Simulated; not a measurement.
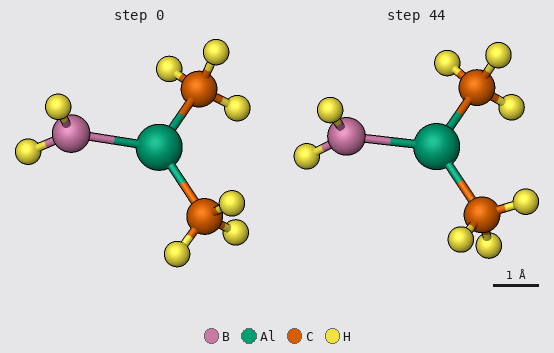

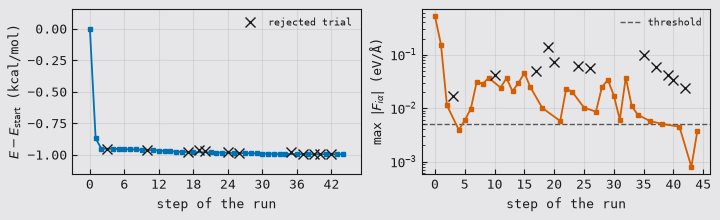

First and last geometry of a relaxation of C$_{2}$H$_{8}$AlB, with the history of the run. Style: ball-and-stick. Shown at a tilt.

The start comes from PBE-D4/def2-SVP.

The calculation used RKS PBE0-D4/def2-TZVP. (force threshold 0.005 eV/Å; at most 150 steps)

### Read the history and describe the run.

It converged. An H atom moves most after the best rigid fit: 0.64 Å. Largest moves by element: H 0.64 Å, B 0.12 Å, C 0.09 Å, Al 0.03 Å. Near-neighbour distances that change, for instance: B–H 1.224 → 1.202 Å, C–H 1.114 → 1.095 Å, Al–C 1.981 → 1.964 Å. Among the angles between lasting bonds that change: Al–C–H 111.8° → 109.6°, Al–C–H 109.0° → 111.2°. Among other motions, groups turn about Al–C by about 40°. After 32 accepted moves (44 points after the start) the energy has fallen by 1.00 kcal/mol. Largest force component: 0.52 eV/Å at the start, 0.0037 eV/Å at the end. The line search rejected the trial steps at points 3, 10, 17, 19, 20, 24, 26, 35 and more of the run, counted from 0. The forces were under the threshold at step 4 (counted from 0), but the run went on from there. Cost: 2.5 min on 2 threads of Arm Neoverse V2 (shared host).

```json
{"step": "0", "E − E(0), kcal/mol": "0.00", "largest force component, eV/Å": "0.5223", "note": ""}
{"step": "1", "E − E(0), kcal/mol": "-0.87", "largest force component, eV/Å": "0.1541", "note": ""}
{"step": "2", "E − E(0), kcal/mol": "-0.95", "largest force component, eV/Å": "0.0113", "note": ""}
{"step": "3", "E − E(0), kcal/mol": "-0.95", "largest force component, eV/Å": "0.0171", "note": "rejected"}
{"step": "4", "E − E(0), kcal/mol": "-0.95", "largest force component, eV/Å": "0.0039", "note": ""}
{"step": "5", "E − E(0), kcal/mol": "-0.95", "largest force component, eV/Å": "0.0059", "note": ""}
{"step": "6", "E − E(0), kcal/mol": "-0.95", "largest force component, eV/Å": "0.0097", "note": ""}
{"step": "7", "E − E(0), kcal/mol": "-0.96", "largest force component, eV/Å": "0.0311", "note": ""}
{"step": "8", "E − E(0), kcal/mol": "-0.96", "largest force component, eV/Å": "0.0284", "note": ""}
{"step": "9", "E − E(0), kcal/mol": "-0.96", "largest force component, eV/Å": "0.0368", "note": ""}
{"step": "10", "E − E(0), kcal/mol": "-0.96", "largest force component, eV/Å": "0.0424", "note": "rejected"}
{"step": "12", "E − E(0), kcal/mol": "-0.97", "largest force component, eV/Å": "0.0363", "note": ""}
{"step": "14", "E − E(0), kcal/mol": "-0.97", "largest force component, eV/Å": "0.0297", "note": ""}
{"step": "15", "E − E(0), kcal/mol": "-0.97", "largest force component, eV/Å": "0.0452", "note": ""}
{"step": "17", "E − E(0), kcal/mol": "-0.98", "largest force component, eV/Å": "0.0498", "note": "rejected"}
{"step": "19", "E − E(0), kcal/mol": "-0.96", "largest force component, eV/Å": "0.1417", "note": "rejected"}
{"step": "21", "E − E(0), kcal/mol": "-0.98", "largest force component, eV/Å": "0.0057", "note": ""}
{"step": "23", "E − E(0), kcal/mol": "-0.98", "largest force component, eV/Å": "0.0203", "note": ""}
{"step": "24", "E − E(0), kcal/mol": "-0.98", "largest force component, eV/Å": "0.0624", "note": "rejected"}
{"step": "26", "E − E(0), kcal/mol": "-0.98", "largest force component, eV/Å": "0.0571", "note": "rejected"}
{"step": "28", "E − E(0), kcal/mol": "-0.99", "largest force component, eV/Å": "0.0248", "note": ""}
{"step": "30", "E − E(0), kcal/mol": "-0.99", "largest force component, eV/Å": "0.0171", "note": ""}
{"step": "31", "E − E(0), kcal/mol": "-0.99", "largest force component, eV/Å": "0.0061", "note": ""}
{"step": "33", "E − E(0), kcal/mol": "-0.99", "largest force component, eV/Å": "0.0109", "note": ""}
{"step": "35", "E − E(0), kcal/mol": "-0.97", "largest force component, eV/Å": "0.0993", "note": "rejected"}
{"step": "37", "E − E(0), kcal/mol": "-0.99", "largest force component, eV/Å": "0.0597", "note": "rejected"}
{"step": "39", "E − E(0), kcal/mol": "-0.99", "largest force component, eV/Å": "0.0410", "note": "rejected"}
{"step": "40", "E − E(0), kcal/mol": "-0.99", "largest force component, eV/Å": "0.0329", "note": "rejected"}
{"step": "42", "E − E(0), kcal/mol": "-0.99", "largest force component, eV/Å": "0.0238", "note": "rejected"}
{"step": "44", "E − E(0), kcal/mol": "-1.00", "largest force component, eV/Å": "0.0037", "note": ""}
```
